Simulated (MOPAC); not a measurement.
**CH3BrGe (SMILES [CH3][Ge][Br]): PM6-D3H4X (COSMO dmf)**

What is the vertical ionisation energy of CH3BrGe at PM6-D3H4X (COSMO dmf)? 

The results are computed with MOPAC 23.2.5.

4 further runs of the same task are left out: 1 that didn't finish, 3 set aside as unsound or not needed.

### Step 1. The structure to begin with

CH3BrGe: 6 atoms, total charge 0, spin state singlet. SMILES: `[CH3][Ge][Br]`. The shape is that of a PBE0-D4/def2-TZVP optimisation.

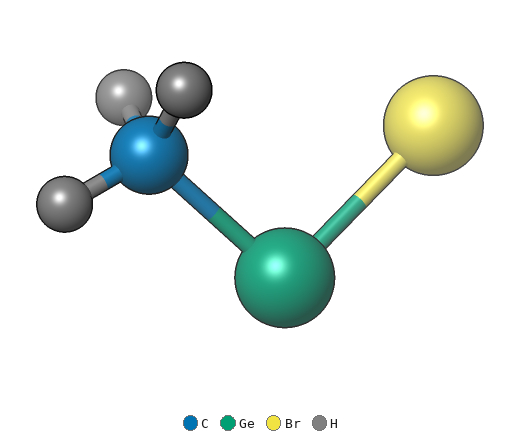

The structure, seen from a chosen angle (carbon blue, germanium teal, bromine yellow, hydrogen grey).

### Step 2. Energy and one-electron properties at PM6-D3H4X (COSMO dmf)

mol.xyz

```xyz
6
CH3BrGe
C     -0.427600     0.399000    -0.270700
Ge     0.170800    -0.356300     1.464600
Br     1.884400    -1.715100     0.583800
H      0.401600     0.936200    -0.741200
H     -1.269700     1.080800    -0.133600
H     -0.717300    -0.408600    -0.949200
```

input.mop

```
ITRY=50 EPS=37.2 SHIFT=50 DISP 1SCF VECTORS CHARGE=0 PM6-D3H4X THREADS=1 AUX(PRECISION=6)
CH3BrGe

C    0.000000  1    0.000000  1    0.000000  1     0   0   0
Ge   1.984900  1    0.000000  1    0.000000  1     1   0   0
Br   2.357662  1   96.420007  1    0.000000  1     2   1   0
H    1.094316  1  109.526541  1  299.825348  1     1   2   3
H    1.092145  1  111.116044  1  178.874073  1     1   2   3
H    1.093849  1  109.949168  1   57.426562  1     1   2   3
```

Command:

```
$ obabel mol.xyz -omopin -xk "ITRY=50 EPS=37.2 SHIFT=50 DISP 1SCF VECTORS CHARGE=0 PM6-D3H4X THREADS=1 AUX(PRECISION=6)" -O input.mop
$ mopac input.mop
```

input.out:

```text
MOPAC v23.2.5
PM6-D3H4X CALCULATION RESULTS
[...]
           Empirical Formula: C H3 Ge Br  =     6 atoms
      MOLECULAR POINT GROUP   :   Cs
[...]
     SCF FIELD WAS ACHIEVED
[...]
                              SUM =         12.98897 KCAL/MOL = FINAL HEAT OF FORMATION
          VAN DER WAALS AREA      =        118.00 SQUARE ANGSTROMS
          TOTAL ENERGY            =       -471.47196 EV
          ELECTRONIC ENERGY       =       -335.33946 EV
          CORE-CORE REPULSION     =       -136.13250 EV
          DIELECTRIC ENERGY       =         -0.29896 EV
          COSMO AREA              =        118.00 SQUARE ANGSTROMS
          COSMO VOLUME            =        110.30 CUBIC ANGSTROMS
          IONIZATION POTENTIAL    =          8.487312 EV
          HOMO LUMO ENERGIES (EV) =         -8.487 -1.179
          NO. OF FILLED LEVELS    =          9
[...]
                             CARTESIAN COORDINATES
   1    C        0.000000000     0.000000000     0.000000000
   2   Ge        1.984900000     0.000000000     0.000000000
   3   Br        2.248524186     2.342876948     0.000000000
   4    H       -0.365767989     0.512964081     0.894767644
   5    H       -0.393454017    -1.018613694    -0.020019490
   6    H       -0.373206323     0.553569675    -0.866477519
           Empirical Formula: C H3 Ge Br  =     6 atoms
      MOLECULAR POINT GROUP   :   Cs
[...]
              NET ATOMIC CHARGES AND DIPOLE CONTRIBUTIONS
  ATOM NO.   TYPE          CHARGE      No. of ELECS.   s-Pop       p-Pop       d-Pop
    1          C          -0.773568        4.7736     1.11031     3.66326
    2         Ge           0.686611        3.3134     1.78397     1.52942
    3         Br          -0.466976        7.4670     1.98285     5.48016     0.00397
    4          H           0.186653        0.8133     0.81335
    5          H           0.180339        0.8197     0.81966
    6          H           0.186941        0.8131     0.81306
 DIPOLE           X         Y         Z       TOTAL
 POINT-CHG.     0.499    -5.180     0.007     5.204
 HYBRID        -2.106     1.777     0.004     2.756
 SUM           -1.607    -3.403     0.011     3.763
[...]
 * JOB ENDED NORMALLY *
[...]
```

Wall time 0.04 s (1 thread of AMD EPYC 9R14 (Zen 4), shared host).

Atomic charges (e):

```csv
atom,program's own
C1,-0.774
Ge2,+0.687
Br3,-0.467
H4,+0.187
H5,+0.180
H6,+0.187
```

### Step 3. The doublet cation at the same level

Edit mol.xyz of step 2 so:

```diff
@@ -1,3 +1,3 @@
 6
-CH3BrGe
+PM6-D3H4X properties
 C     -0.427600     0.399000    -0.270700
```

ch3brge.mop

```
PM6-D3H4X EPS=37.2 CHARGE=1 1SCF SHIFT=50 DISP VECTORS ITRY=50 UHF THREADS=1 AUX(PRECISION=6)
PM6-D3H4X properties

C    0.000000  1    0.000000  1    0.000000  1     0   0   0
Ge   1.984900  1    0.000000  1    0.000000  1     1   0   0
Br   2.357662  1   96.420007  1    0.000000  1     2   1   0
H    1.094316  1  109.526541  1  299.825348  1     1   2   3
H    1.092145  1  111.116044  1  178.874073  1     1   2   3
H    1.093849  1  109.949168  1   57.426562  1     1   2   3
```

Command:

```
$ obabel mol.xyz -omopin -xk "PM6-D3H4X EPS=37.2 CHARGE=1 1SCF SHIFT=50 DISP VECTORS ITRY=50 UHF THREADS=1 AUX(PRECISION=6)" -O ch3brge.mop
$ mopac ch3brge.mop
```

ch3brge.out:

```text
MOPAC v23.2.5
PM6-D3H4X CALCULATION RESULTS
[...]
           Empirical Formula: C H3 Ge Br  =     6 atoms
      MOLECULAR POINT GROUP   :   Cs
[...]
     SCF FIELD WAS ACHIEVED
[...]
                              SUM =        147.85366 KCAL/MOL = FINAL HEAT OF FORMATION
          VAN DER WAALS AREA      =        118.00 SQUARE ANGSTROMS
          TOTAL ENERGY            =       -465.62368 EV
          ELECTRONIC ENERGY       =       -329.49117 EV
          CORE-CORE REPULSION     =       -136.13250 EV
          DIELECTRIC ENERGY       =         -3.13670 EV
          COSMO AREA              =        118.00 SQUARE ANGSTROMS
          COSMO VOLUME            =        110.30 CUBIC ANGSTROMS
          IONIZATION POTENTIAL    =          9.463574 EV
          ALPHA SOMO LUMO (EV)    =         -9.464 -1.378
          BETA  SOMO LUMO (EV)    =        -10.937 -3.202
[...]
                             CARTESIAN COORDINATES
   1    C        0.000000000     0.000000000     0.000000000
   2   Ge        1.984900000     0.000000000     0.000000000
   3   Br        2.248524186     2.342876948     0.000000000
   4    H       -0.365767989     0.512964081     0.894767644
   5    H       -0.393454017    -1.018613694    -0.020019490
   6    H       -0.373206323     0.553569675    -0.866477519
           Empirical Formula: C H3 Ge Br  =     6 atoms
      MOLECULAR POINT GROUP   :   Cs
[...]
              NET ATOMIC CHARGES AND DIPOLE CONTRIBUTIONS
  ATOM NO.   TYPE          CHARGE      No. of ELECS.   s-Pop       p-Pop       d-Pop
    1          C          -0.747652        4.7477     1.13653     3.61113
    2         Ge           1.441811        2.5582     1.56571     0.99248
    3         Br          -0.361374        7.3614     1.98121     5.37557     0.00459
    4          H           0.224791        0.7752     0.77521
    5          H           0.216830        0.7832     0.78317
    6          H           0.225593        0.7744     0.77441
 DIPOLE           X         Y         Z       TOTAL
 POINT-CHG.    -0.615    -9.343     0.006     9.363
 HYBRID        -0.433     0.839     0.006     0.945
 SUM           -1.048    -8.503     0.012     8.568
[...]
                    (S**2)  =    0.760855
[...]
 * JOB ENDED NORMALLY *
[...]
```

Wall time 0.04 s (1 thread of AMD EPYC 9R14 (Zen 4), shared host).

Atomic charges (e):

```csv
atom,program's own
C1,-0.748
Ge2,+1.442
Br3,-0.361
H4,+0.225
H5,+0.217
H6,+0.226
```

### Step 4. What came out

Level: PM6-D3H4X (COSMO dmf).

| quantity | value |
| --- | --- |
| singlet CH3BrGe: total energy | -17.32627 Eh |
| singlet CH3BrGe: dipole moment | 3.76 D |
| singlet CH3BrGe: HOMO energy | -8.49 eV |
| singlet CH3BrGe: LUMO energy | -1.18 eV |
| singlet CH3BrGe: HOMO–LUMO gap | 7.31 eV |
| singlet CH3BrGe: dispersion energy | -1.05 kJ/mol |
| singlet CH3BrGe: heat of formation | 13.0 kcal/mol |
| doublet cation: total energy | -17.11135 Eh |
| doublet cation: HOMO energy (over α and β) | -9.46 eV |
| doublet cation: LUMO energy (over α and β) | -3.20 eV |
| doublet cation: dispersion energy | -1.05 kJ/mol |
| doublet cation: heat of formation | 147.9 kcal/mol |
| doublet cation: ⟨S²⟩ | 0.761 |
| vertical ionisation energy (to the doublet cation) | 5.848 eV |

**Reading.** The vertical ionisation energy comes to 5.85 eV (135 kcal/mol). The continuum is in equilibrium with both charges, so this lies below a true vertical value in solution, where the slow polarisation stays frozen.
